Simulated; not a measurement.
## What a change does: single-point calculation on C₃H₆Se

System: C₃H₆Se, SMILES C=C[Se]C.
Method of run A: RKS CAM-B3LYP-D4/def2-SVP.

Text and figures count atoms from 1; the logs count them from 0 in places.

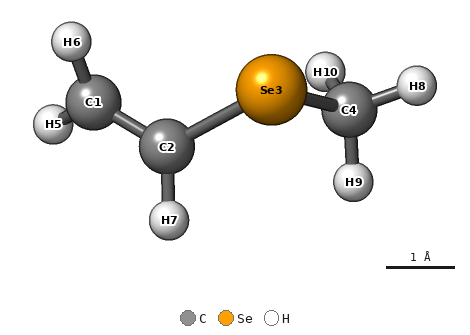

**Figure 1.** The structure as given in the input (ball-and-stick view, seen on its broad side; atoms are numbered from 1 in the order of the input).

### The input, run A
```yaml
crystal:
  periodic: [false, false, false]
  atoms:
    - { symbol: C, position_ang: [-0.29474, 1.922944, -0.985387] }
    - { symbol: C, position_ang: [0.200609, 0.83519, -0.400661] }
    - { symbol: Se, position_ang: [2.017563, 0.633148, 0.104241] }
    - { symbol: C, position_ang: [2.518537, -0.65188, -1.266563] }
    - { symbol: H, position_ang: [-1.076806, 1.869176, -1.747629] }
    - { symbol: H, position_ang: [0.079016, 2.91527, -0.720474] }
    - { symbol: H, position_ang: [-0.450736, 0.000161, -0.121216] }
    - { symbol: H, position_ang: [3.552067, -0.957054, -1.058484] }
    - { symbol: H, position_ang: [1.870749, -1.536915, -1.217487] }
    - { symbol: H, position_ang: [2.469026, -0.200722, -2.265206] }
basis:
  gaussian: { orbitals: def2-SVP }
hamiltonian:
  xc: { name: CAM-B3LYP }
  dispersion: d4
output:
  forces: true
```

Command:
```bash
dft run input.yaml --threads 1 --pin off --max-ram 2560MiB --backend cpu --events-out ev --progress --plain --runs-dir out
```

Hardware: 1 thread of Arm Neoverse V2, 24 GiB of memory available, shared host.

### Output (run A)
```
Engine: dft, aarch64-unknown-linux-gnu
Functional definition: CAM-B3LYP
  parameter alpha = 0.19
  parameter beta = 0.46
  parameter omega = 0.33/bohr
  parameter ac = 0.81
  exchange = (1 - alpha - beta)*b88_x + beta*b88_x_sr(omega) + alpha*exact_x + beta*exact_x_lr(omega)
  correlation = (1 - ac)*vwn5_c + ac*lyp_c
1057 factors; integrals over basis functions are off by at most 1.4e-3 eV
289 factors; integrals over basis functions are off by at most 7.8e-6 eV
mean field evaluation 1: about -68543.6955 eV, gradient 4.0e1 eV
mean field evaluation 2: about -68544.4475 eV, gradient 3.6e1 eV
mean field evaluation 4: about -68547.6111 eV, gradient 1.2e0 eV
mean field evaluation 8: about -68547.7209 eV, gradient 1.0e-1 eV
mean field evaluation 16: about -68547.7209 eV, gradient 4.0e-5 eV
mean field -68547.72094197 eV, -2519.0822813033 hartree, gradient 4.0e-5 eV, S^2 0.000000; 0 other end points of the search recorded, 0 dependent functions left out
the calculation of the forces begins
reference -68547.72105514 eV, -2519.0822854624 hartree; 29, 29 occupied and 75, 75 virtual orbitals, 1057 factors
Total energy: -68547.88887067 eV, -2519.0884525693 hartree
Atom 0 at    -0.294740     1.922944    -0.985387 Å, force    -0.011920     0.381703    -0.062860 eV/Å
Atom 1 at     0.200609     0.835190    -0.400661 Å, force    -0.287472    -0.290920     0.339978 eV/Å
Atom 2 at     2.017563     0.633148     0.104241 Å, force     0.565005     0.351666     1.069896 eV/Å
Atom 3 at     2.518537    -0.651880    -1.266563 Å, force    -0.271374    -0.021064    -0.153362 eV/Å
Atom 4 at    -1.076806     1.869176    -1.747629 Å, force    -0.939461     0.059967     0.817979 eV/Å
Atom 5 at     0.079016     2.915270    -0.720474 Å, force     0.820733     0.067785    -0.947142 eV/Å
Atom 6 at    -0.450736     0.000161    -0.121216 Å, force     0.132340    -0.599140    -1.101831 eV/Å
Atom 7 at     3.552067    -0.957054    -1.058484 Å, force     0.008236     0.057472     0.088658 eV/Å
Atom 8 at     1.870749    -1.536915    -1.217487 Å, force     0.013869    -0.004955    -0.030058 eV/Å
Atom 9 at     2.469026    -0.200722    -2.265206 Å, force    -0.029956    -0.002514    -0.021257 eV/Å
Dipole moment:    -0.138799    -0.106895    -0.247175 e Å
```

For run B the input was changed thus:
```diff
-    - { symbol: Se, position_ang: [2.017563, 0.633148, 0.104241] }
-    - { symbol: C, position_ang: [2.518537, -0.65188, -1.266563] }
+    - { symbol: Se, position_ang: [1.936589, 0.146862, -0.731791] }
+    - { symbol: C, position_ang: [2.019049, 0.572651, -2.627386] }
-    - { symbol: H, position_ang: [-0.450736, 0.000161, -0.121216] }
-    - { symbol: H, position_ang: [3.552067, -0.957054, -1.058484] }
-    - { symbol: H, position_ang: [1.870749, -1.536915, -1.217487] }
-    - { symbol: H, position_ang: [2.469026, -0.200722, -2.265206] }
+    - { symbol: H, position_ang: [-0.367727, 0.301135, 0.368359] }
+    - { symbol: H, position_ang: [2.954399, 0.146281, -3.012018] }
+    - { symbol: H, position_ang: [1.175235, 0.114999, -3.160168] }
+    - { symbol: H, position_ang: [2.024229, 1.657961, -2.786623] }
```

Predict how the results change.

With the same method and basis, run B lies 39.5 kcal/mol higher. The largest force goes from 1.261 to 2.251 eV/Å.

### Output (run B)
```
Engine: dft, aarch64-unknown-linux-gnu
Functional definition: CAM-B3LYP
  parameter alpha = 0.19
  parameter beta = 0.46
  parameter omega = 0.33/bohr
  parameter ac = 0.81
  exchange = (1 - alpha - beta)*b88_x + beta*b88_x_sr(omega) + alpha*exact_x + beta*exact_x_lr(omega)
  correlation = (1 - ac)*vwn5_c + ac*lyp_c
1057 factors; integrals over basis functions are off by at most 1.4e-3 eV
289 factors; integrals over basis functions are off by at most 7.4e-6 eV
mean field evaluation 1: about -68537.1002 eV, gradient 5.7e1 eV
mean field evaluation 2: about -68531.2169 eV, gradient 7.3e1 eV
mean field evaluation 4: about -68545.8127 eV, gradient 5.3e0 eV
mean field evaluation 8: about -68545.9992 eV, gradient 4.3e-1 eV
mean field evaluation 16: about -68546.0008 eV, gradient 3.7e-4 eV
mean field -68546.00082476 eV, -2519.0190681619 hartree, gradient 6.4e-5 eV, S^2 0.000000; 0 other end points of the search recorded, 0 dependent functions left out
the calculation of the forces begins
reference -68546.00093432 eV, -2519.0190721882 hartree; 29, 29 occupied and 75, 75 virtual orbitals, 1057 factors
Total energy: -68546.17656243 eV, -2519.0255264021 hartree
Atom 0 at    -0.294740     1.922944    -0.985387 Å, force    -0.486440     1.902281    -1.025372 eV/Å
Atom 1 at     0.200609     0.835190    -0.400661 Å, force     0.652902    -1.536987     1.508837 eV/Å
Atom 2 at     1.936589     0.146862    -0.731791 Å, force     0.499477     0.612508     0.794111 eV/Å
Atom 3 at     2.019049     0.572651    -2.627386 Å, force     0.012480     0.209796    -0.083603 eV/Å
Atom 4 at    -1.076806     1.869176    -1.747629 Å, force    -1.538830     0.238691     1.278818 eV/Å
Atom 5 at     0.079016     2.915270    -0.720474 Å, force     1.416641     0.160324    -1.560843 eV/Å
Atom 6 at    -0.367727     0.301135     0.368359 Å, force    -0.578872    -1.494462    -1.087403 eV/Å
Atom 7 at     2.954399     0.146281    -3.012018 Å, force     0.072274    -0.021131     0.075731 eV/Å
Atom 8 at     1.175235     0.114999    -3.160168 Å, force    -0.075751     0.029404     0.088715 eV/Å
Atom 9 at     2.024229     1.657961    -2.786623 Å, force     0.026120    -0.100424     0.011008 eV/Å
Dipole moment:    -0.012913     0.020752    -0.206915 e Å
```

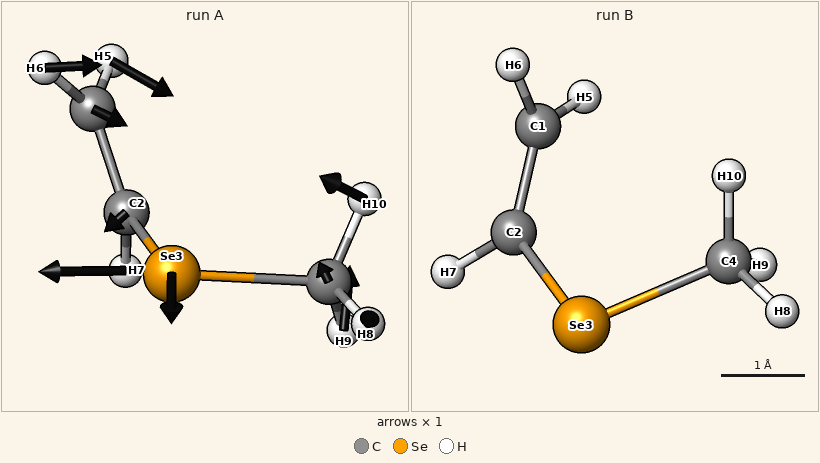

**Figure 2.** The two input geometries at one scale (ball-and-stick view, seen at a tilt). The black arrows on the first give the shifts of the atoms after the best rigid fit, at true length. The atom that moves furthest after the best rigid fit is H7 (1.10 Å). By element the largest moves are H 1.10 Å, Se 0.70 Å, C 0.48 Å.

### The two runs side by side

```csv
quantity,run A,run B
outcome,converged,converged
total energy (hartree),−2519.088453,−2519.025526
largest force (eV/Å),1.261,2.251
basis functions,104,104
wall time (shared host),4.8 s,5 s
```
